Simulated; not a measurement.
# AsH6InO3 (SMILES [OH][In-]([OH])([OH])[AsH3+]): what the fields show

```xyz
11

O    -1.8767    0.2983    1.3742
In   -0.0710   -0.4393    0.9634
O     1.5362    0.4616    1.7246
O     0.0832   -2.3286    0.3468
As    0.1383    0.7393   -1.6467
H    -1.8339    1.0031    2.0247
H     2.2681   -0.1499    1.8345
H    -0.7574   -2.7897    0.3989
H     1.3512    0.4718   -2.5022
H     0.1282    2.2394   -1.8008
H    -0.9009    0.4369   -2.6968
```

Geometry: PBE0-D4/def2-TZVP; core potentials replace the inner electrons of In.

Method: RKS PBE0-D4/def2-TZVPP.

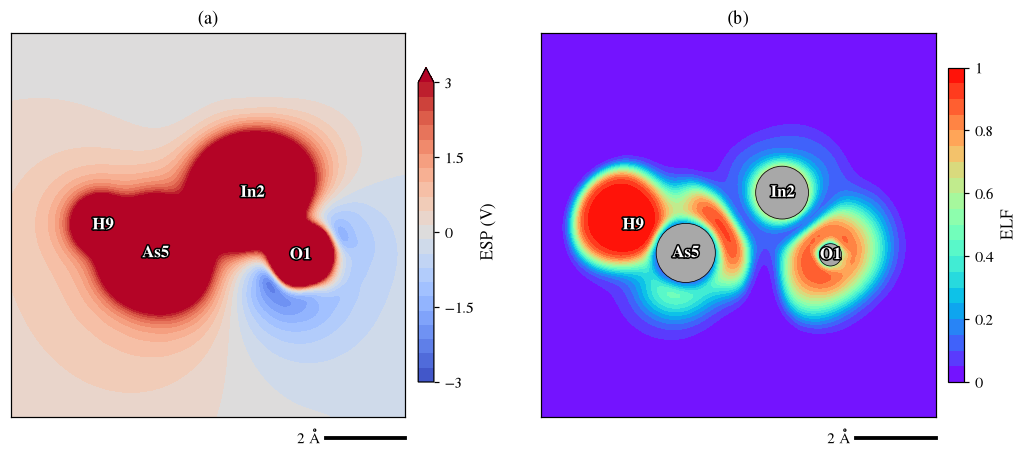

Figure 1. (a) electrostatic potential; (b) electron localisation function on the plane of atoms In2, As5 and H9. Grey discs cover the atomic cores in the ELF map.

What do the fields say about this system?

Answer.
- The plane passes through O, In, As and H nuclei.
- In–O (1.99 Å): the ELF peaks at about 0.85 in the valence shell of O, 0.6 Å from its nucleus, and drops to about 0.15 between the two atoms.
- In–As (2.87 Å): the ELF peaks at about 0.90 between the atoms.
- As–H (1.51 Å): the ELF climbs to about 1 towards the hydrogen, as it does in any bond to H.
- The ELF also peaks beside O1, away from the bonds: lone-pair regions.
- In this plane, outside the dense part of the molecule, the potential is most negative (−2.2 V) near O1.

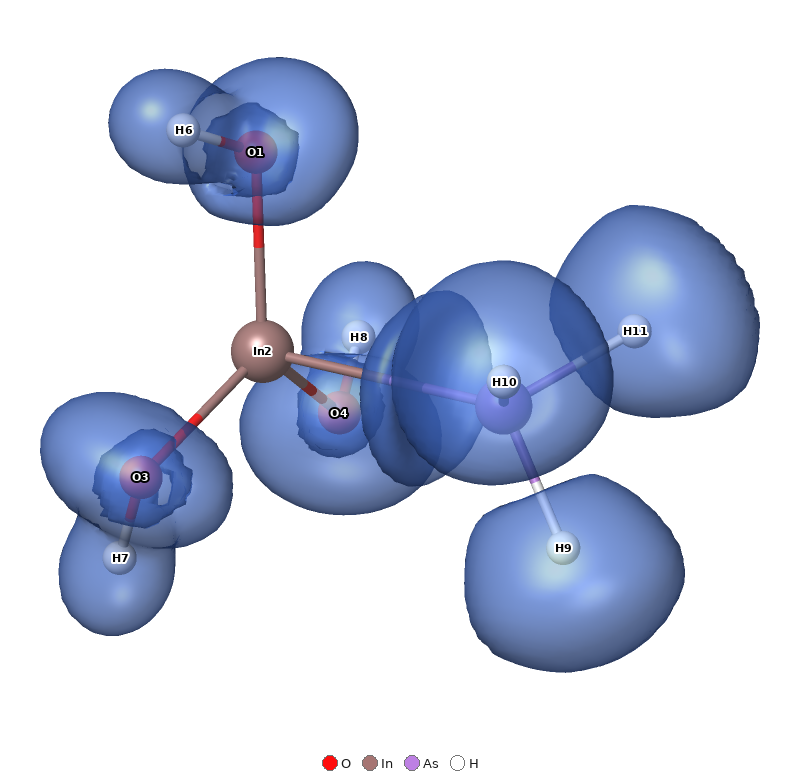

Figure 2. Isosurface of the ELF at 0.75 (blue), seen at a tilt. Only the valence region is drawn (cores and ρ < 0.01 e/Å³ removed).

Describe the localisation domains.

Answer. The ELF exceeds this value in three regions around hydrogen nuclei, one lobe of the valence shell of As pointing towards In (polar bonds) and three joined regions spread over several atoms (H, O), in which their bonds and any lone pairs are merged.

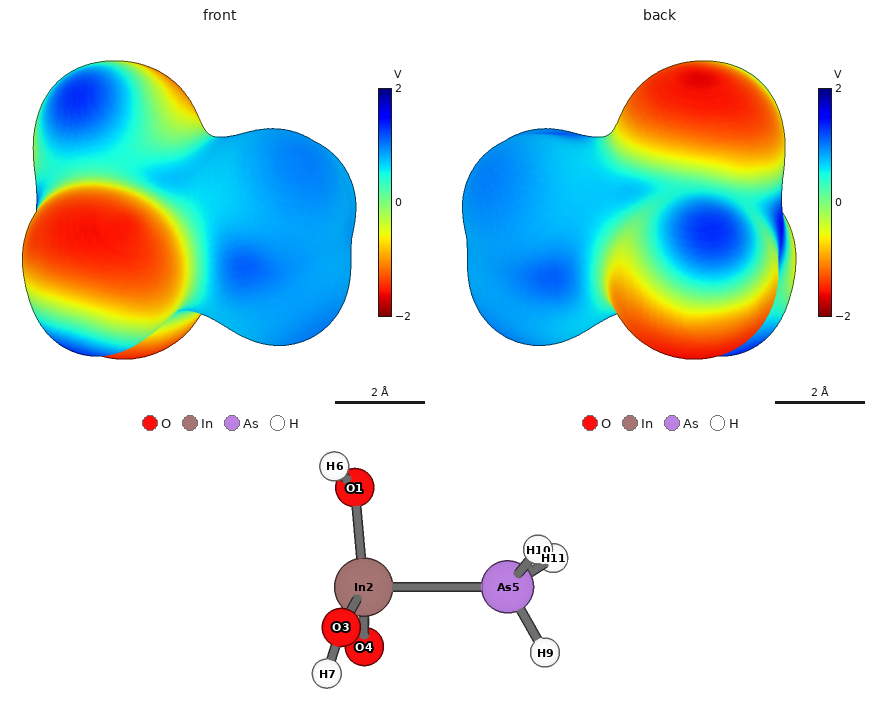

Figure 3. The electrostatic potential painted on the density surface at 0.001 e/bohr³, seen from the front and from behind; the colour scale runs from red (negative) to blue (positive). The bare structure is drawn below in the same view.

Describe the electrostatic potential map.

Answer. The most negative region (about −1.6 V) lies over O1, O3 and O4, the most positive (about +1.3 V) over In2, H6, H7 and H8.

Timing: the PBE0-D4/def2-TZVPP single point behind this (11 atoms in its input) took 9 s (wall time) on 2 threads (processor not recorded). Command: `dft run in.yaml --threads 2 --pin off --events-out ev --progress --plain --max-ram 32768MiB --backend cpu`. The program was a development build.
